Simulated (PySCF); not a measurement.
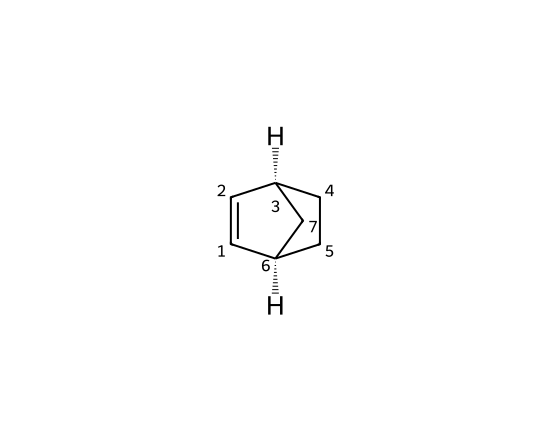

Skeletal drawing with numbered atoms; wedges and dashes mark any stereocentres. The configuration is that of a computed structure (PBE0-D3(BJ)/def2-SVP).

Question: Assign CIP descriptors.

Answer: C3: S; C6: R.

Question: Write the isomeric SMILES.

Answer: C1=C[C@H]2CC[C@@H]1C2

Run time: the PBE0-D3(BJ)/def2-SVP geometry optimisation behind this (17 atoms in its input) took 25 s (wall time) on one thread (processor not recorded).
